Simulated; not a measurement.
# ReS$_{2}$: geometry relaxation (part 1 of 2)

The run: geometry relaxation of ReS$_{2}$ (slab, 3 atoms in the cell). Method and program: DFT PBE+D3(BJ), scalar-relativistic, plane waves, PAW, no spin polarisation.

It belongs to a series of runs on one base structure; here: strain along x +0.020, atoms relaxed. Figures and captions count atoms from 1; the log counts them from 0 in places.

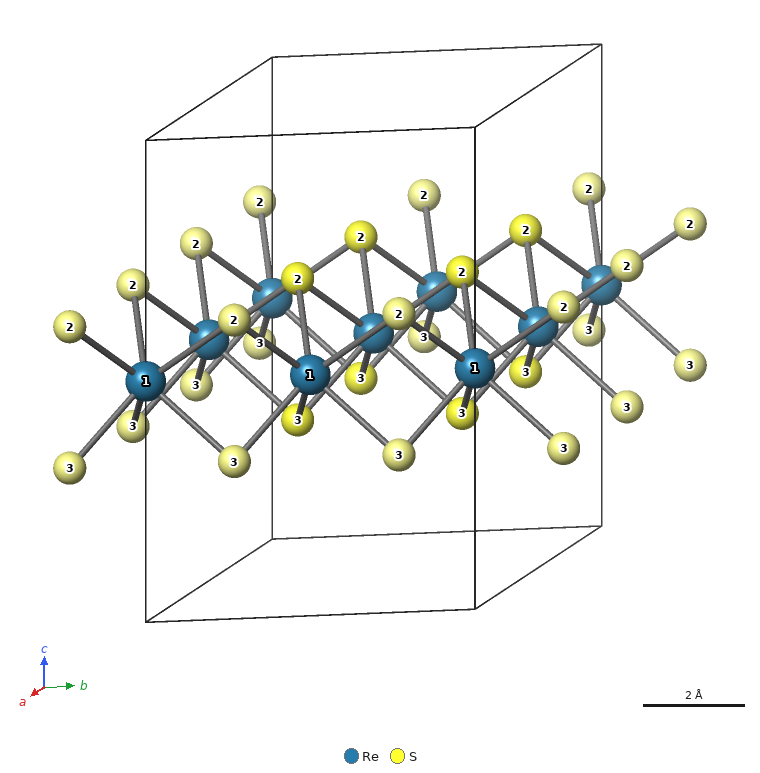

Fig. 1: The input geometry (ball-and-stick view of the 2 × 2 repeat of the cell, with the vacuum cut short, seen slightly off an axis; neighbours outside the cell are drawn fainter; atoms are numbered from 1 in the order of the input). An atom can appear more than once, as a periodic image.

## The input
```yaml
crystal:
  lattice:
    - [3.3472260445, 0.0, 0.0]
    - [-1.6736130222, 2.8419439085, 0.0]
    - [0.0, 0.0, 32.0]
  atoms:
    - { symbol: Re, position: [0.0, 0.0, 0.5] }
    - { symbol: S, position: [0.3333333333, 0.6666666667, 0.5453809688] }
    - { symbol: S, position: [0.3333333333, 0.6666666667, 0.4546190312] }
  periodic: [true, true, false]
basis:
  ecutwfc: 420
kpoints:
  mp_grid: { grid: [12, 12, 1] }
  band_path:
    path:
      - [0, 0, 0]
      - [0.5, 0, 0]
      - [0.3333333333333, 0.3333333333333, 0]
      - [0, 0, 0]
    npoints: 8
hamiltonian:
  xc: pbe
  dispersion: d3bj
scf:
  occupations: { method: gaussian, width: 0.1 }
output:
  forces: true
  stress: true
  eigenvalues: true
  write_density: true
  write_potential: true
  elf: true
  volumetric_format: npy
relax:
  adjacent_minimum: "off"
  f_tol: 0.01
  max_steps: 40
```

Launch command:
```bash
dft run input.yaml --threads 2 --pin off --max-ram 5120MiB --backend cpu --events-out ev --progress --plain --runs-dir out
```

## Output
```
Warning: output.stress: scf.convergence.dr2_threshold = 1e-7 eV (the SCF's general default) is looser than the 3e-10 eV advised for a printed stress (1e-10 eV for each atom of the cell: 3). What an SCF threshold leaves in a stress goes as its square root, and in the free energy as the threshold itself, and one threshold admits the most on a small cell: of the crystals measured, under no hybrid functional and no lock of the moments, on runs that ended without the residual-converged pass, on stresses that held no estimate of that error, the worst erred by over 100 MPa in a component at 1e-7 eV an atom and by under 5 at 1e-10. Every solve of this run answers to scf.convergence.dr2_threshold, and the tensor of one is reported: a single SCF on the reported geometry and on this run's grids (its basis.xc_grid and basis.ecutrho_ratio typed), with scf.convergence.dr2_threshold at 3e-10 eV or tighter, prints it and tightens no other solve. Else set scf.convergence.dr2_threshold to 3e-10 eV or tighter. The threshold is an SCF's pass mark: one that does not reach it within its budget of iterations ends unconverged, or closes short of it on a stop that the run arms, and scf.convergence.dr2_threshold's page says what that costs each kind of run
Engine: dft, x86_64-unknown-linux-gnu
Pseudopotentials: kind: paw
Pseudopotential: Re, paw, valence charge 15, recommended cutoff 420 eV (normal), Re.paw
Pseudopotential: S, paw, valence charge 6, recommended cutoff 420 eV (normal), S.paw
Functional definition: PBE
  parameter kappa = 0.804
  parameter beta = 0.06672455060314922
  exchange = pbe_x(kappa = kappa, mu = beta*pi^2/3)
  correlation = pbe_c(beta = beta)
Crystal: 3 atoms, lattice volume = 304.404 Å³
Basis set: ecut = 420 eV, 6027 PW (Γ), exchange–correlation on 48×48×432 points (8 copies of the dense FFT grid, shifted against one another)
Bands: 18, of which v1, the nominal top of the filled ones, is band 14 counted from 1 (13 counted from 0)
Symmetry: 4 space group operations
Space group: Amm2 (ITA 38), of the structure as read, at distance tolerance 6.7e-5 Å
k-points: 43 of 144 (time reversal used)
Non-local potential: Re, projectors of the file, l = 0: 3, l = 1: 2, l = 2: 2, l = 3: 1
Non-local potential: S, projectors of the file, l = 0: 2, l = 1: 2, l = 2: 2
PAW form: soft (Blöchl's): semilocal exchange-correlation on the pseudo side does not see the compensation charge
PAW one-centre angular grid: Re, 590 points (default); XC on 64 Gauss nodes
PAW one-centre angular grid: S, 110 points (default); XC on 64 Gauss nodes
Initial density: superposition of atomic densities (neutral atoms: chi_scale 0, normalization atom), corrected by the library's trained network
Initial wavefunctions: pseudopotential atomic-orbital guess
Functional: x = pbe(κ = 0.804, μ = 0.2195149727645171), c = pbe(β = 0.06672455060314922)
SCF iter   1: F=—  HF=-12673.837003 eV  |F-HF|=—  |Δ(HF+E_count)|=         —  Δρ=4.98e-3  dr2=1.19e-1  ethr=1.77e-3  ⟨swp⟩=14.4  Hψ=7551  notcnv=0
preconditioner: auto → LDOS  [metal: Δε(μ)=0.073 eV  Ē_g=8.660 eV  σ=0.100 eV  W_gap=0.39  n_scr=18 (ndim 8)  ℏωp=9.3 eV  f_vac=0.785  D(μ)=1.98/eV (n_scr^D=10)  β→1.0]
SCF iter   2: F=—  HF=-12673.825683 eV  |F-HF|=—  |Δ(HF+E_count)|=   1.13e-2  Δρ=1.73e-3  dr2=5.87e-3  ethr=4.43e-4  ⟨swp⟩=3.6  Hψ=1847  notcnv=0  defer=5
SCF iter   3: F=—  HF=-12673.825738 eV  |F-HF|=—  |Δ(HF+E_count)|=   5.54e-5  Δρ=8.86e-4  dr2=4.17e-3  ethr=2.17e-5  ⟨swp⟩=3.8  Hψ=2137  notcnv=0  defer=5
SCF iter   4: F=—  HF=-12673.825042 eV  |F-HF|=—  |Δ(HF+E_count)|=   6.96e-4  Δρ=2.85e-4  dr2=4.80e-4  ethr=1.54e-5  ⟨swp⟩=1.8  Hψ=919  notcnv=0  defer=5
SCF iter   5: F=—  HF=-12673.825011 eV  |F-HF|=—  |Δ(HF+E_count)|=   3.08e-5  Δρ=4.81e-5  dr2=7.35e-6  ethr=1.78e-6  ⟨swp⟩=2.7  Hψ=1353  notcnv=0  defer=5
iter 6 did not close the SCF: its close was put off until two iterations running show no level that it waits for move by more than its bar (scf_convergence_deferred on its scf_iter line)
SCF iter   6: F=-12673.825013 eV  HF=-12673.825012 eV  |F-HF|=1.57e-7  |Δ(HF+E_count)|=   1.10e-6  Δρ=1.26e-5  dr2=7.69e-7  ethr=9.26e-9  ⟨swp⟩=25.7  Hψ=11343  notcnv=0
SCF iter   7: F=-12673.825013 eV  HF=-12673.825013 eV  |F-HF|=1.24e-8  |Δ(HF+E_count)|=   5.42e-7  Δρ=4.82e-6  dr2=8.59e-8  ethr=2.85e-9  ⟨swp⟩=14.4  Hψ=8023  notcnv=0
SCF 1 converged in 7 iterations: F = -12673.825013 eV  dr2 = 8.59e-8
  greatest PAW one-centre occupation: 1.000 electrons in one spin orbital (limit 2), on the Re atom at site 0 (counted from 0), in its partial waves of l = 0
relax step   1: F+E_penalty+E_count = -12673.82501296 eV  Δ(F+E_penalty+E_count) = +0.000e0 eV  max|allowed force component| = 2.564e-1 eV/Å  Δτ_max = 0.0000 Å  (7 SCF iters, dr2 threshold 2.50e-6 eV, accepted)
Initial density: handed on by an earlier stage of this run
Initial wavefunctions: those handed on with the density
iter 1 solved again at ethr=8.65e-6 eV; its pass at ethr=3.10e-3 eV (dr2=2.34e-3 eV) is discarded
SCF iter   1: F=—  HF=-12673.830534 eV  |F-HF|=—  |Δ(HF+E_count)|=         —  Δρ=9.65e-4  dr2=2.26e-3  ethr=8.65e-6  ⟨swp⟩=3.3  Hψ=3629  notcnv=0  defer=4
preconditioner: auto → LDOS  [metal: Δε(μ)=0.057 eV  Ē_g=8.773 eV  σ=0.100 eV  W_gap=0.31  n_scr=18 (ndim 8)  ℏωp=9.3 eV  f_vac=0.789  D(μ)=2.02/eV (n_scr^D=10)  β→1.0]
SCF iter   2: F=—  HF=-12673.830130 eV  |F-HF|=—  |Δ(HF+E_count)|=   4.04e-4  Δρ=5.28e-4  dr2=6.32e-4  ethr=8.37e-6  ⟨swp⟩=3.1  Hψ=1643  notcnv=0  defer=4
SCF iter   3: F=—  HF=-12673.829983 eV  |F-HF|=—  |Δ(HF+E_count)|=   1.46e-4  Δρ=1.54e-4  dr2=8.81e-5  ethr=2.34e-6  ⟨swp⟩=3.3  Hψ=1681  notcnv=0  defer=4
SCF iter   4: F=—  HF=-12673.829971 eV  |F-HF|=—  |Δ(HF+E_count)|=   1.29e-5  Δρ=3.52e-5  dr2=4.70e-6  ethr=3.26e-7  ⟨swp⟩=2.8  Hψ=1355  notcnv=0  defer=4
SCF iter   5: F=-12673.829972 eV  HF=-12673.829972 eV  |F-HF|=4.41e-8  |Δ(HF+E_count)|=   1.11e-6  Δρ=1.18e-5  dr2=5.46e-7  ethr=1.52e-8  ⟨swp⟩=23.3  Hψ=10134  notcnv=0
SCF 2 converged in 5 iterations: F = -12673.829972 eV  dr2 = 5.46e-7
relax step   2: F+E_penalty+E_count = -12673.82997170 eV  Δ(F+E_penalty+E_count) = -4.959e-3 eV  max|allowed force component| = 9.464e-2 eV/Å  Δτ_max = 0.0199 Å  (5 SCF iters, dr2 threshold 4.11e-6 eV, accepted)
SCF iter   1: F=—  HF=-12673.830531 eV  |F-HF|=—  |Δ(HF+E_count)|=         —  Δρ=1.91e-4  dr2=1.03e-4  ethr=4.54e-6  ⟨swp⟩=3.2  Hψ=2240  notcnv=0
preconditioner: auto → LDOS  [metal: Δε(μ)=0.055 eV  Ē_g=8.757 eV  σ=0.100 eV  W_gap=0.30  n_scr=18 (ndim 8)  ℏωp=9.3 eV  f_vac=0.788  D(μ)=2.15/eV (n_scr^D=10)  β→1.0]
SCF iter   2: F=—  HF=-12673.830471 eV  |F-HF|=—  |Δ(HF+E_count)|=   5.95e-5  Δρ=8.30e-5  dr2=1.42e-5  ethr=3.81e-7  ⟨swp⟩=3.6  Hψ=2142  notcnv=0
SCF iter   3: F=—  HF=-12673.830471 eV  |F-HF|=—  |Δ(HF+E_count)|=   1.04e-7  Δρ=3.01e-5  dr2=4.36e-6  ethr=5.25e-8  ⟨swp⟩=2.8  Hψ=1461  notcnv=0
SCF iter   4: F=-12673.830471 eV  HF=-12673.830471 eV  |F-HF|=2.50e-8  |Δ(HF+E_count)|=   3.10e-7  Δρ=8.53e-6  dr2=3.30e-7  ethr=2.07e-9  ⟨swp⟩=19.3  Hψ=10029  notcnv=0
SCF 3 converged in 4 iterations: F = -12673.830471 eV  dr2 = 3.30e-7
relax step   3: F+E_penalty+E_count = -12673.83047075 eV  Δ(F+E_penalty+E_count) = -4.990e-4 eV  max|allowed force component| = 1.739e-2 eV/Å  Δτ_max = 0.0048 Å  (4 SCF iters, dr2 threshold 5.60e-7 eV, accepted)
SCF iter   1: F=—  HF=-12673.830511 eV  |F-HF|=—  |Δ(HF+E_count)|=         —  Δρ=4.63e-5  dr2=4.37e-6  ethr=7.83e-8  ⟨swp⟩=3.8  Hψ=2355  notcnv=0
preconditioner: auto → LDOS  [metal: Δε(μ)=0.054 eV  Ē_g=8.755 eV  σ=0.100 eV  W_gap=0.30  n_scr=18 (ndim 8)  ℏωp=9.3 eV  f_vac=0.788  D(μ)=2.14/eV (n_scr^D=10)  β→1.0]
SCF iter   2: F=—  HF=-12673.830480 eV  |F-HF|=—  |Δ(HF+E_count)|=   3.06e-5  Δρ=2.54e-5  dr2=1.67e-6  ethr=1.62e-8  ⟨swp⟩=3.7  Hψ=2150  notcnv=0
SCF iter   3: F=—  HF=-12673.830480 eV  |F-HF|=—  |Δ(HF+E_count)|=   1.46e-7  Δρ=5.87e-6  dr2=1.10e-7  ethr=6.18e-9  ⟨swp⟩=3.1  Hψ=1569  notcnv=0
SCF iter   4: F=-12673.830480 eV  HF=-12673.830480 eV  |F-HF|=2.90e-8  |Δ(HF+E_count)|=   5.34e-8  Δρ=1.29e-6  dr2=6.97e-9  ethr=3.70e-10  ⟨swp⟩=18.2  Hψ=8373  notcnv=0
SCF 4 converged in 4 iterations: F = -12673.830480 eV  dr2 = 6.97e-9
relax step   4: F+E_penalty+E_count = -12673.83048039 eV  Δ(F+E_penalty+E_count) = -9.638e-6 eV  max|allowed force component| = 1.942e-3 eV/Å  Δτ_max = 0.0007 Å  (4 SCF iters, accepted)
```

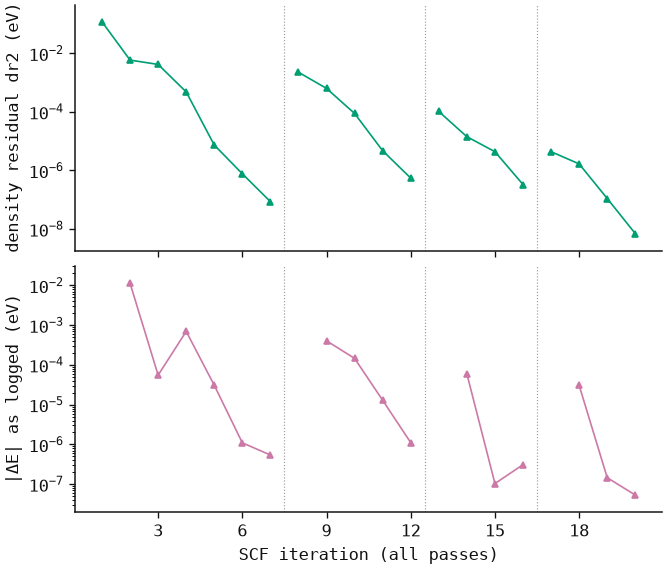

Fig. 2: Convergence of the self-consistent field: density residual dr2 and size of the energy change against the SCF iteration. The dotted lines part the SCF passes of the relaxation: geometry steps, rejected trials and re-solves on a re-selected basis. The passes take 7, 5, 4 and 4 iterations.

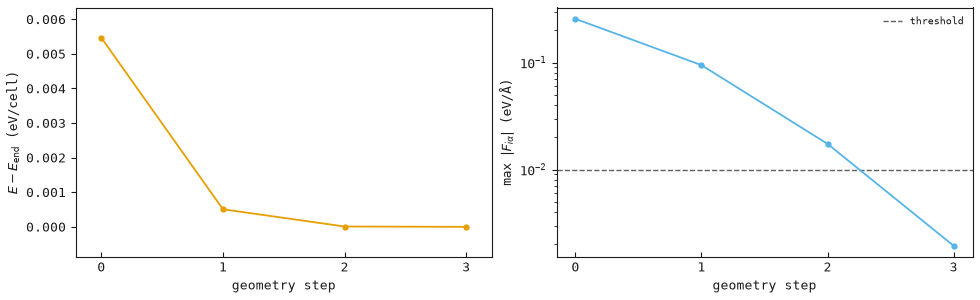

Fig. 3: Progress of the relaxation, step by step (the first geometry is step 0 here and step 1 in the log).

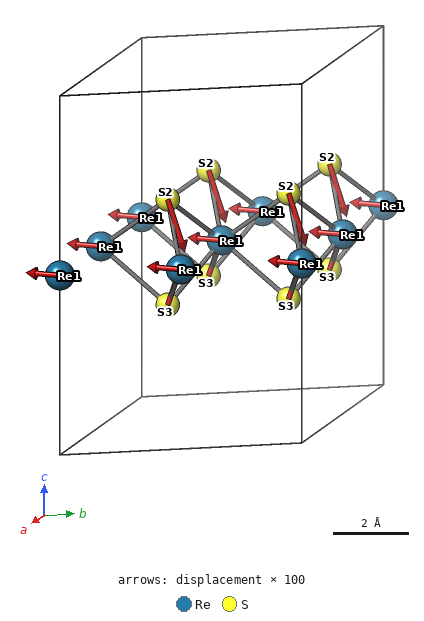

Fig. 4: The starting structure with the displacements as red arrows, magnified 100 times (ball-and-stick view of the 2 × 2 repeat of the cell, with the vacuum cut short, seen slightly off an axis). Over 3 geometry steps the energy falls by 5.5 meV per cell of the calculation. The largest force component goes from 0.26 to 0.0019 eV/Å. The largest moves, 0.015 Å, are those of S2 and S3. By element the largest moves are S 0.015 Å, Re 0.010 Å. The cell doesn't change. Among the contacts that change: Re1–S2 2.410 → 2.396 Å. (Atoms are counted from 1 in the order of the input.)

Timing: the PBE+D3(BJ) relaxation behind this (3 atoms in its input) took 57 s (wall time) on 2 threads of Intel Xeon Platinum 8175M (Skylake/Cascade Lake), with a peak memory of 0.69 GiB. The host was shared, and the program was a development build.
